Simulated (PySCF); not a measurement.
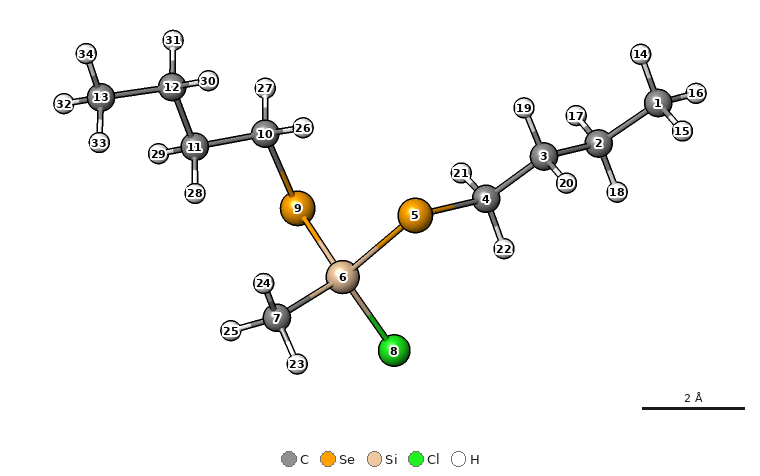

Figure 1. The structure as given in the input (ball-and-stick view, seen at a tilt; atoms are numbered from 1 in the order of the input).

**C$_{9}$H$_{21}$ClSe$_{2}$Si: geometry relaxation (part 1 of 3)**

- system: C$_{9}$H$_{21}$ClSe$_{2}$Si (MeSiCl(SeBu)2), SMILES CCCC[Se][Si](C)(Cl)[Se]CCCC
- method: PBE0-D3(BJ)/def2-SVP geometry optimisation, gas phase (PySCF 2.14.0)

### Input
```
{"job": {"xc": "PBE0", "basis": "def2-SVP", "d3": "d3bj", "grid": 1, "kind": "geom"}, "charge": 0, "multiplicity": 1}
C      5.659325     1.069317     1.530414
C      4.628661     0.861476     0.427372
C      3.468785    -0.012055     0.901097
C      2.473314    -0.251222    -0.217174
Se     0.970531    -1.382240     0.400322
Si    -0.193544    -1.377259    -1.598930
C     -1.536505    -2.720353    -1.438700
Cl     1.037267    -1.809106    -3.158215
Se    -0.993882     0.736824    -2.070113
C     -1.872790     1.077813    -0.326974
C     -3.285097     0.527134    -0.257527
C     -3.914991     0.840146     1.099202
C     -5.346728     0.327430     1.201446
H      5.199718     1.536278     2.399098
H      6.084899     0.116530     1.838956
H      6.466772     1.709517     1.182151
H      4.241224     1.829738     0.101726
H      5.107840     0.389655    -0.433799
H      2.964352     0.472263     1.741564
H      3.854732    -0.972164     1.254198
H      2.042029     0.686218    -0.574529
H      2.936024    -0.777667    -1.052946
H     -1.116303    -3.697499    -1.653223
H     -1.936965    -2.743631    -0.429412
H     -2.351342    -2.541739    -2.132840
H     -1.231960     0.635497     0.440093
H     -1.873021     2.162544    -0.209191
H     -3.271100    -0.553583    -0.413892
H     -3.886693     0.972041    -1.053925
H     -3.310613     0.384984     1.887597
H     -3.904504     1.921534     1.255510
H     -5.970162     0.769803     0.427358
H     -5.378071    -0.754259     1.088641
H     -5.769270     0.583786     2.170199
```

The first line tells a small driver script what to run in PySCF; the rest is the geometry in Å.

Run as:
```bash
OMP_NUM_THREADS=4 python <driver script> task.json out
```

### What the program printed
```
step   0  E = -5906.22644102  max force = 0.023085
step   1  E = -5906.23147550  max force = 0.002256
step   2  E = -5906.23192511  max force = 0.001157
step   3  E = -5906.23207969  max force = 0.000817
step   4  E = -5906.23208596  max force = 0.000869
step   5  E = -5906.23217274  max force = 0.000584
step   6  E = -5906.23229524  max force = 0.000391
step   7  E = -5906.23238355  max force = 0.000573
step   8  E = -5906.23252047  max force = 0.000480
step   9  E = -5906.23266161  max force = 0.000359
step  10  E = -5906.23268730  max force = 0.000523
step  11  E = -5906.23276915  max force = 0.000203
step  12  E = -5906.23276079  max force = 0.000206
step  13  E = -5906.23275354  max force = 0.000175
step  14  E = -5906.23275144  max force = 0.000100
step  15  E = -5906.23273486  max force = 0.000086
step  16  E = -5906.23273844  max force = 0.000091
step  17  E = -5906.23275812  max force = 0.000095
optimisation converged
```

### Trajectory as extended XYZ (Å, eV, eV/Å), 18 frames, from step=0 to step=17
```
34
Properties=species:S:1:pos:R:3:forces:R:3 step=0 energy=-160716.60761
C     5.6593    1.0693    1.5304   -0.3649  -0.0087  -0.5631
C     4.6287    0.8615    0.4274   -0.0023  -0.2743   0.7434
C     3.4688   -0.0121    0.9011   -0.0122   0.1947  -0.6312
C     2.4733   -0.2512   -0.2172   -0.2259  -0.1849   0.3893
Se    0.9705   -1.3822    0.4003   -0.1199  -0.0127  -0.4789
Si   -0.1935   -1.3773   -1.5989   -0.9191   0.1231   1.1871
C    -1.5365   -2.7203   -1.4387    0.6954   0.6754  -0.1215
Cl    1.0373   -1.8091   -3.1582    0.4873  -0.1750  -0.6679
Se   -0.9939    0.7368   -2.0701    0.1846  -0.2437   0.1668
C    -1.8728    1.0778   -0.3270   -0.1672  -0.4823  -0.5633
C    -3.2851    0.5271   -0.2575    0.3258   0.4577   0.6132
C    -3.9150    0.8401    1.0992   -0.4488  -0.4198  -0.5538
C    -5.3467    0.3274    1.2014    0.6236   0.2849   0.0868
H     5.1997    1.5363    2.3991   -0.1219   0.1952   0.4009
H     6.0849    0.1165    1.8390    0.2136  -0.3570   0.1860
H     6.4668    1.7095    1.1822    0.3744   0.2507  -0.0439
H     4.2412    1.8297    0.1017   -0.1168   0.2877  -0.2074
H     5.1078    0.3897   -0.4338    0.1088  -0.0874  -0.3446
H     2.9644    0.4723    1.7416   -0.1129   0.0971   0.3125
H     3.8547   -0.9722    1.2542    0.1079  -0.2702   0.1908
H     2.0420    0.6862   -0.5745   -0.0985   0.2186  -0.1499
H     2.9360   -0.7777   -1.0530    0.1059  -0.0854  -0.2589
H    -1.1163   -3.6975   -1.6532    0.3140  -0.4645  -0.0938
H    -1.9370   -2.7436   -0.4294   -0.1826   0.0789   0.4887
H    -2.3513   -2.5417   -2.1328   -0.3548   0.1732  -0.3554
H    -1.2320    0.6355    0.4401    0.2154  -0.0156   0.2163
H    -1.8730    2.1625   -0.2092    0.1068   0.2988   0.0156
H    -3.2711   -0.5536   -0.4139   -0.0467  -0.3280  -0.1228
H    -3.8867    0.9720   -1.0539   -0.2115   0.0239  -0.2821
H    -3.3106    0.3850    1.8876    0.2414  -0.0407   0.2926
H    -3.9045    1.9215    1.2555    0.0716   0.3493   0.1331
H    -5.9702    0.7698    0.4274   -0.3142   0.1510  -0.3064
H    -5.3781   -0.7543    1.0886   -0.0751  -0.4537  -0.0500
H    -5.7693    0.5838    2.1702   -0.2815   0.0437   0.3718
34
Properties=species:S:1:pos:R:3:forces:R:3 step=1 energy=-160716.74460
C     5.5525    1.0999    1.5445   -0.0092  -0.0026  -0.0180
C     4.5264    0.8659    0.4480   -0.0057  -0.0360   0.0620
C     3.3805   -0.0363    0.8942   -0.0078   0.0095  -0.0504
C     2.3914   -0.2919   -0.2263   -0.0149   0.0427   0.0398
Se    0.9272   -1.4669    0.3738    0.0770  -0.0781  -0.0200
Si   -0.2063   -1.4183   -1.5884   -0.0677  -0.1160  -0.0793
C    -1.5509   -2.7204   -1.4910    0.0484   0.0244  -0.0053
Cl    1.0585   -1.8730   -3.1903   -0.0884   0.0195   0.0875
Se   -0.8954    0.6954   -2.0710    0.0007   0.0079  -0.0054
C    -1.7656    1.0562   -0.3406    0.0035  -0.0167  -0.0073
C    -3.1890    0.5422   -0.2380    0.0457   0.0628   0.0600
C    -3.8216    0.8662    1.1115   -0.0225  -0.0425  -0.0464
C    -5.2535    0.3701    1.2277    0.0166   0.0065   0.0167
H     5.0892    1.5623    2.4304    0.0132   0.0031   0.0153
H     6.0109    0.1513    1.8656    0.0119   0.0056   0.0249
H     6.3607    1.7640    1.2041    0.0135   0.0045   0.0089
H     4.1154    1.8339    0.1121    0.0090  -0.0240  -0.0537
H     5.0191    0.4108   -0.4290   -0.0179   0.0532  -0.0257
H     2.8589    0.4269    1.7499    0.0201  -0.0358   0.0240
H     3.7890   -0.9977    1.2514   -0.0144   0.0147   0.0429
H     1.9355    0.6446   -0.5835    0.0040  -0.0337  -0.0187
H     2.8698   -0.7948   -1.0791   -0.0046   0.0320  -0.0088
H    -1.1269   -3.7123   -1.7091    0.0395   0.0072   0.0171
H    -1.9855   -2.7473   -0.4798   -0.0193   0.0349  -0.0054
H    -2.3529   -2.5136   -2.2144    0.0248   0.0303  -0.0189
H    -1.1190    0.6173    0.4375   -0.0069   0.0623  -0.0130
H    -1.7282    2.1516   -0.2331    0.0155  -0.0266  -0.0007
H    -3.1970   -0.5505   -0.3916   -0.0447   0.0225  -0.0432
H    -3.7969    0.9807   -1.0476   -0.0086  -0.0673  -0.0228
H    -3.2090    0.4161    1.9126    0.0116   0.0664   0.0127
H    -3.7938    1.9586    1.2705    0.0307  -0.0132   0.0367
H    -5.8925    0.8120    0.4470   -0.0159  -0.0083  -0.0019
H    -5.3041   -0.7250    1.1189   -0.0197  -0.0007  -0.0097
H    -5.6904    0.6291    2.2035   -0.0174  -0.0083   0.0063
34
Properties=species:S:1:pos:R:3:forces:R:3 step=2 energy=-160716.75684
C     5.4482    1.1447    1.6035   -0.0197   0.0014  -0.0247
C     4.4405    0.9023    0.4899    0.0045  -0.0275   0.0595
C     3.3338   -0.0684    0.8902    0.0014   0.0130  -0.0436
C     2.3618   -0.3208   -0.2471   -0.0258   0.0144   0.0486
Se    0.9435   -1.5765    0.2990    0.0180  -0.0300  -0.0514
Si   -0.2140   -1.4928   -1.6525    0.0182   0.0110   0.0015
C    -1.5650   -2.7778   -1.5568   -0.0061  -0.0282   0.0189
Cl    1.0261   -1.9511   -3.2673   -0.0381   0.0238   0.0258
Se   -0.8870    0.6303   -2.1312    0.0056  -0.0120   0.0219
C    -1.7118    1.0429   -0.3898   -0.0013  -0.0188  -0.0239
C    -3.1359    0.5433   -0.2305    0.0439   0.0383   0.0561
C    -3.7283    0.9145    1.1258   -0.0316  -0.0365  -0.0379
C    -5.1588    0.4286    1.3032    0.0254   0.0094   0.0048
H     4.9594    1.5525    2.5028    0.0005   0.0030   0.0021
H     5.9512    0.2097    1.8972   -0.0014  -0.0011   0.0045
H     6.2265    1.8589    1.2951    0.0019  -0.0004  -0.0002
H     3.9864    1.8603    0.1827    0.0036   0.0009  -0.0205
H     4.9582    0.5095   -0.4023    0.0011   0.0178  -0.0110
H     2.7889    0.3339    1.7619    0.0027  -0.0146   0.0132
H     3.7816   -1.0232    1.2162   -0.0061  -0.0014   0.0117
H     1.8675    0.6076   -0.5704    0.0056  -0.0041  -0.0151
H     2.8637   -0.7650   -1.1185    0.0073   0.0067  -0.0075
H    -1.1457   -3.7718   -1.7746    0.0062   0.0028   0.0181
H    -2.0035   -2.7981   -0.5470   -0.0249   0.0211  -0.0148
H    -2.3601   -2.5578   -2.2840    0.0188   0.0032  -0.0160
H    -1.0458    0.6296    0.3844   -0.0055   0.0051   0.0077
H    -1.6635    2.1400   -0.3175   -0.0019   0.0074  -0.0081
H    -3.1584   -0.5529   -0.3509   -0.0121  -0.0123  -0.0169
H    -3.7653    0.9527   -1.0387    0.0009  -0.0177  -0.0143
H    -3.0917    0.4943    1.9239    0.0078   0.0230   0.0083
H    -3.6890    2.0109    1.2506    0.0043   0.0037   0.0096
H    -5.8220    0.8467    0.5292   -0.0025   0.0019  -0.0012
H    -5.2190   -0.6692    1.2306   -0.0022  -0.0012  -0.0059
H    -5.5663    0.7194    2.2831    0.0011  -0.0023   0.0006
34
Properties=species:S:1:pos:R:3:forces:R:3 step=3 energy=-160716.76104
C     5.2632    1.2067    1.6834    0.0001   0.0074   0.0048
C     4.2944    0.9393    0.5426   -0.0013   0.0022   0.0085
C     3.2350   -0.1018    0.8882    0.0070   0.0100  -0.0062
C     2.2965   -0.3630   -0.2741   -0.0109  -0.0034   0.0207
Se    0.9312   -1.6995    0.2069   -0.0092  -0.0075  -0.0123
Si   -0.2326   -1.5757   -1.7353    0.0175   0.0281   0.0268
C    -1.6104   -2.8292   -1.6451   -0.0074  -0.0261   0.0159
Cl    0.9859   -2.0477   -3.3573    0.0062  -0.0010  -0.0420
Se   -0.8550    0.5612   -2.2129    0.0025   0.0047   0.0119
C    -1.6059    1.0320   -0.4561    0.0234   0.0141  -0.0094
C    -3.0205    0.5412   -0.2192   -0.0043  -0.0065   0.0220
C    -3.5587    0.9650    1.1434   -0.0057  -0.0048  -0.0038
C    -4.9768    0.4813    1.4016   -0.0037  -0.0017   0.0006
H     4.7348    1.5628    2.5824   -0.0028   0.0004  -0.0047
H     5.8122    0.2941    1.9657   -0.0045  -0.0024  -0.0041
H     6.0067    1.9711    1.4112   -0.0024  -0.0050  -0.0022
H     3.7946    1.8789    0.2491   -0.0068   0.0061   0.0076
H     4.8506    0.6079   -0.3515    0.0117  -0.0119   0.0050
H     2.6554    0.2390    1.7638   -0.0059   0.0024   0.0023
H     3.7249   -1.0424    1.1947    0.0065  -0.0054  -0.0155
H     1.7632    0.5504   -0.5767    0.0091   0.0111  -0.0107
H     2.8333   -0.7490   -1.1526    0.0094  -0.0061   0.0026
H    -1.2086   -3.8337   -1.8465   -0.0129  -0.0066   0.0160
H    -2.0697   -2.8266   -0.6446   -0.0171   0.0139  -0.0153
H    -2.3840   -2.5935   -2.3902    0.0083  -0.0193  -0.0200
H    -0.9106    0.6471    0.3063   -0.0026  -0.0161   0.0097
H    -1.5523    2.1309   -0.4266   -0.0200   0.0124  -0.0034
H    -3.0485   -0.5591   -0.2984    0.0094  -0.0066   0.0154
H    -3.6831    0.9128   -1.0192    0.0045   0.0174  -0.0033
H    -2.8851    0.5858    1.9316    0.0014  -0.0122   0.0017
H    -3.5189    2.0656    1.2242   -0.0128   0.0077  -0.0158
H    -5.6758    0.8662    0.6419    0.0042   0.0055   0.0011
H    -5.0354   -0.6187    1.3733    0.0043   0.0005  -0.0012
H    -5.3436    0.8077    2.3865    0.0049  -0.0015  -0.0025
34
Properties=species:S:1:pos:R:3:forces:R:3 step=4 energy=-160716.76122
C     5.1543    1.2351    1.7405    0.0045   0.0029   0.0164
C     4.2212    0.9516    0.5748   -0.0051   0.0179  -0.0275
C     3.1781   -0.1158    0.8867   -0.0041  -0.0018   0.0242
C     2.2687   -0.3862   -0.2961   -0.0039  -0.0059  -0.0063
Se    0.9192   -1.7518    0.1495   -0.0041   0.0111  -0.0009
Si   -0.2457   -1.6119   -1.7897   -0.0057   0.0168   0.0279
C    -1.6357   -2.8546   -1.7021    0.0129  -0.0010   0.0026
Cl    0.9599   -2.0897   -3.4193    0.0096  -0.0024  -0.0447
Se   -0.8483    0.5319   -2.2641   -0.0055   0.0121   0.0281
C    -1.5544    1.0367   -0.4978    0.0241   0.0076   0.0018
C    -2.9560    0.5383   -0.2083   -0.0262  -0.0299  -0.0179
C    -3.4665    0.9956    1.1533    0.0190   0.0205   0.0179
C    -4.8694    0.4999    1.4632   -0.0122  -0.0072  -0.0046
H     4.5954    1.5755    2.6270   -0.0021  -0.0004  -0.0034
H     5.7161    0.3336    2.0330   -0.0031  -0.0017  -0.0029
H     5.8872    2.0170    1.4901   -0.0015  -0.0042  -0.0022
H     3.7070    1.8813    0.2737   -0.0060   0.0005   0.0122
H     4.8075    0.6401   -0.3073    0.0092  -0.0147   0.0105
H     2.5727    0.2034    1.7532   -0.0027   0.0030  -0.0009
H     3.6814   -1.0486    1.1955    0.0080  -0.0024  -0.0177
H     1.7260    0.5200   -0.6038    0.0027   0.0064  -0.0069
H     2.8309   -0.7538   -1.1668    0.0030  -0.0127   0.0069
H    -1.2415   -3.8660   -1.8830   -0.0071  -0.0062   0.0167
H    -2.1136   -2.8323   -0.7110   -0.0141   0.0128  -0.0082
H    -2.3931   -2.6215   -2.4645    0.0063  -0.0189  -0.0182
H    -0.8366    0.6773    0.2564    0.0031  -0.0117  -0.0038
H    -1.5131    2.1368   -0.4978   -0.0108   0.0027  -0.0041
H    -2.9728   -0.5644   -0.2543    0.0127  -0.0006   0.0194
H    -3.6429    0.8776   -1.0025    0.0055   0.0167   0.0008
H    -2.7668    0.6519    1.9354   -0.0039  -0.0147  -0.0008
H    -3.4418    2.0988    1.1989   -0.0129   0.0015  -0.0143
H    -5.5937    0.8531    0.7117    0.0030   0.0036   0.0014
H    -4.9126   -0.6012    1.4678    0.0036   0.0009  -0.0002
H    -5.2148    0.8496    2.4478    0.0040  -0.0008  -0.0014
```

Cost: the PBE0-D3(BJ)/def2-SVP geometry optimisation behind this (34 atoms in its input) needed 13 min (wall time) on 4 threads of Arm Neoverse N1, with a peak memory of 3.2 GiB. The host was shared with other jobs.
